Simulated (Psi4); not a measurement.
**C7H16 (charge +1): single-point calculation**

C7H16, charge +1, multiplicity 2, computed with HF/def2-SVP, UHF (Psi4 1.11).

The run did not end well. The geometry is that of the parent species in another charge or spin state. The geometry comes from this level: PBE0-D4/def2-TZVP.

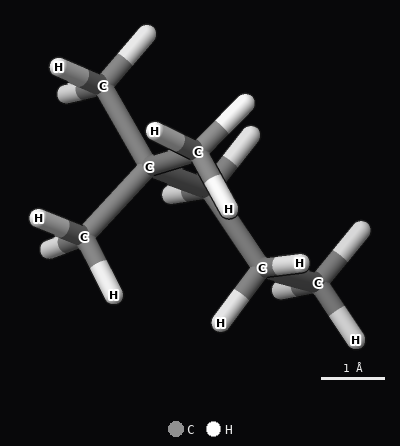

The structure as given in the input (stick view, seen at a tilt).

**What the run reported**

| quantity | value |
| --- | --- |
| outcome | not converged |
| hardware | 1 thread of AMD EPYC (Zen 3), 24 GiB of memory available, shared host |
| wall time | 64 s |
| peak memory | 0.45 GiB |

**Diagnosis**

The run did not converge: “Could not converge SCF iterations in 150 iterations.” Its last values are not results. Further notes kept with the run: occupations held by overlap or a lasting level shift; may not be the lowest state.

**The input (job.dat)**
```
memory 2200 MB

molecule mol {
  1 2
  C      2.960160     0.014530     0.439680
  C      1.507730    -0.398180     0.611320
  C      0.578500     0.397880    -0.291380
  C     -0.920120     0.073770    -0.211440
  C     -1.182380    -1.379530    -0.598500
  C     -1.457040     0.332540     1.194060
  C     -1.650920     0.985400    -1.194110
  H      3.099210     1.073300     0.676300
  H      3.293390    -0.137090    -0.590990
  H      3.621970    -0.561130     1.090900
  H      1.216890    -0.265200     1.658220
  H      1.409790    -1.467620     0.399270
  H      0.901570     0.263850    -1.332090
  H      0.708710     1.466030    -0.073390
  H     -2.256500    -1.584300    -0.617500
  H     -0.783070    -1.599200    -1.593110
  H     -0.727860    -2.076870     0.108870
  H     -1.258080     1.361800     1.507090
  H     -2.539070     0.177110     1.226720
  H     -1.007000    -0.336870     1.930670
  H     -1.296600     0.824970    -2.216480
  H     -2.727980     0.796150    -1.178390
  H     -1.491300     2.038660    -0.945730
  symmetry c1
}

set basis def2-SVP
set reference uhf
set puream true
set e_convergence 1e-09
set d_convergence 1e-06
set scf_type df
set maxiter 150
set level_shift 0.3
set level_shift_cutoff 1e-09

result, w = energy("hf", return_wfn=True)
print_variables()
```

Command:
```bash
psi4 -n 1 job.dat job.out
```

**The program's output**
```
Psi4 1.11 release

   => Loading Basis Set <=

    Name: DEF2-SVP
    Role: ORBITAL
    Keyword: BASIS

         ---------------------------------------------------------
                                   SCF
                              UHF Reference
                        1 Threads,   2098 MiB Core
         ---------------------------------------------------------

  ==> Geometry <==

    Molecular point group: c1
    Full point group: C1

    Geometry (in Angstrom), charge = 1, multiplicity = 2:

       Center              X                  Y                   Z               Mass
    ------------   -----------------  -----------------  -----------------  -----------------
         C            2.978172309965     0.011630596659     0.445209935806    12.000000000000
         C            1.525742309965    -0.401079403341     0.616849935806    12.000000000000
         C            0.596512309965     0.394980596659    -0.285850064194    12.000000000000
         C           -0.902107690035     0.070870596659    -0.205910064194    12.000000000000
         C           -1.164367690035    -1.382429403341    -0.592970064194    12.000000000000
         C           -1.439027690035     0.329640596659     1.199589935806    12.000000000000
         C           -1.632907690035     0.982500596659    -1.188580064194    12.000000000000
         H            3.117222309965     1.070400596659     0.681829935806     1.007825032230
         H            3.311402309965    -0.139989403341    -0.585460064194     1.007825032230
         H            3.639982309965    -0.564029403341     1.096429935806     1.007825032230
         H            1.234902309965    -0.268099403341     1.663749935806     1.007825032230
         H            1.427802309965    -1.470519403341     0.404799935806     1.007825032230
         H            0.919582309965     0.260950596659    -1.326560064194     1.007825032230
         H            0.726722309965     1.463130596659    -0.067860064194     1.007825032230
         H           -2.238487690035    -1.587199403341    -0.611970064194     1.007825032230
         H           -0.765057690035    -1.602099403341    -1.587580064194     1.007825032230
         H           -0.709847690035    -2.079769403341     0.114399935806     1.007825032230
         H           -1.240067690035     1.358900596659     1.512619935806     1.007825032230
         H           -2.521057690035     0.174210596659     1.232249935806     1.007825032230
         H           -0.988987690035    -0.339769403341     1.936199935806     1.007825032230
         H           -1.278587690035     0.822070596659    -2.210950064194     1.007825032230
         H           -2.709967690035     0.793250596659    -1.172860064194     1.007825032230
         H           -1.473287690035     2.035760596659    -0.940200064194     1.007825032230

  Running in c1 symmetry.

  Rotational constants: A =      0.13646  B =      0.04722  C =      0.04662 [cm^-1]
  Rotational constants: A =   4091.06426  B =   1415.65392  C =   1397.76906 [MHz]
  Nuclear repulsion =  335.819754417097329

  Charge       = 1
  Multiplicity = 2
  Electrons    = 57
  Nalpha       = 29
  Nbeta        = 28

  ==> Algorithm <==

  SCF Algorithm Type is DF.
  DIIS enabled.
  MOM disabled.
  Fractional occupation disabled.
  Guess Type is SAD.
  Energy threshold   = 1.00e-09
  Density threshold  = 1.00e-06
  Integral threshold = 1.00e-12

  ==> Primary Basis <==

  Basis Set: DEF2-SVP
    Blend: DEF2-SVP
    Number of shells: 90
    Number of basis functions: 178
    Number of Cartesian functions: 185
    Spherical Harmonics?: true
    Max angular momentum: 2

   => Loading Basis Set <=

    Name: (DEF2-SVP AUX)
    Role: JKFIT
    Keyword: DF_BASIS_SCF

  ==> Integral Setup <==

  DFHelper Memory: AOs need 0.193 GiB; user supplied 1.537 GiB.
  SCF_SUBTYPE=INCORE selected. In-core MEM_DF algorithm will be used.
  Using in-core AOs.

  ==> MemDFJK: Density-Fitted J/K Matrices <==

    J tasked:                   Yes
    K tasked:                   Yes
    wK tasked:                   No
    Memory [MiB]:              1573
    Algorithm:                 Core
    Schwarz Cutoff:           1E-12
    Mask sparsity (%):       5.5927
    Fitting Condition:        1E-10

   => Auxiliary Basis Set <=

  Basis Set: (DEF2-SVP AUX)
    Blend: DEF2-UNIVERSAL-JKFIT
    Number of shells: 271
    Number of basis functions: 813
    Number of Cartesian functions: 943
    Spherical Harmonics?: true
    Max angular momentum: 4

  Minimum eigenvalue in the overlap matrix is 1.1748111283E-03.
  Reciprocal condition number of the overlap matrix is 1.5633722221E-04.
    Using symmetric orthogonalization.

  ==> Pre-Iterations <==

  SCF Guess: Superposition of Atomic Densities via on-the-fly atomic UHF (no occupation information).

   -------------------------
    Irrep   Nso     Nmo
   -------------------------
     A        178     178
   -------------------------
    Total     178     178
   -------------------------

  ==> Iterations <==

                           Total Energy        Delta E     RMS |[F,P]|

   @DF-UHF iter SAD:  -273.76299010407951   -2.73763e+02   0.00000e+00
   @DF-UHF iter   1:  -273.57932386942912    1.83666e-01   2.98332e-03 ADIIS/DIIS/SHIFT
   @DF-UHF iter   2:  -273.75812106135044   -1.78797e-01   9.34782e-04 ADIIS/DIIS/SHIFT
   @DF-UHF iter   3:  -273.77964393227955   -2.15229e-02   3.74366e-04 ADIIS/DIIS/SHIFT
   @DF-UHF iter   4:  -273.78470913553025   -5.06520e-03   1.33261e-04 ADIIS/DIIS/SHIFT
   @DF-UHF iter   5:  -273.78560199852200   -8.92863e-04   7.27466e-05 DIIS/SHIFT
   @DF-UHF iter   6:  -273.78605830082455   -4.56302e-04   4.80372e-05 DIIS/SHIFT
   @DF-UHF iter   7:  -273.78637852033052   -3.20220e-04   3.13759e-05 DIIS/SHIFT
   @DF-UHF iter   8:  -273.78652014984533   -1.41630e-04   2.25717e-05 DIIS/SHIFT
   @DF-UHF iter   9:  -273.78659773583041   -7.75860e-05   1.62478e-05 DIIS/SHIFT
[... 131 lines of further cycles ...]
   @DF-UHF iter 141:  -273.78658178050392    3.07158e-07   1.99471e-06 DIIS/SHIFT
   @DF-UHF iter 142:  -273.78658167236176    1.08142e-07   1.81529e-06 DIIS/SHIFT
   @DF-UHF iter 143:  -273.78658182610747   -1.53746e-07   1.38584e-06 DIIS/SHIFT
   @DF-UHF iter 144:  -273.78658194782275   -1.21715e-07   1.32474e-06 DIIS/SHIFT
   @DF-UHF iter 145:  -273.78658197828503   -3.04623e-08   1.41283e-06 DIIS/SHIFT
   @DF-UHF iter 146:  -273.78658211084422   -1.32559e-07   1.31791e-06 DIIS/SHIFT
   @DF-UHF iter 147:  -273.78658219734365   -8.64994e-08   1.34469e-06 DIIS/SHIFT
   @DF-UHF iter 148:  -273.78658198672895    2.10615e-07   1.77429e-06 DIIS/SHIFT
   @DF-UHF iter 149:  -273.78658192130769    6.54213e-08   1.67769e-06 DIIS/SHIFT
   @DF-UHF iter 150:  -273.78658217834646   -2.57039e-07   1.25525e-06 DIIS/SHIFT

PsiException: Could not converge SCF iterations in 150 iterations.

  Failed to converge.

psi4.driver.p4util.exceptions.SCFConvergenceError: Could not converge SCF iterations in 150 iterations.

Printing out the relevant lines from the Psithon --> Python processed input file:
    core.set_global_option("D_CONVERGENCE", 1e-06)
    core.set_global_option("SCF_TYPE", "df")
    core.set_global_option("MAXITER", 150)
    core.set_global_option("LEVEL_SHIFT", 0.3)
    core.set_global_option("LEVEL_SHIFT_CUTOFF", 1e-09)
--> result, w = energy("hf", return_wfn=True)
    print_variables()

!-------------------------------------------------------!
!                                                       !
!  Could not converge SCF iterations in 150 iterations. !
!                                                       !
!-------------------------------------------------------!

    Psi4 run time: 0:01:02.88
```
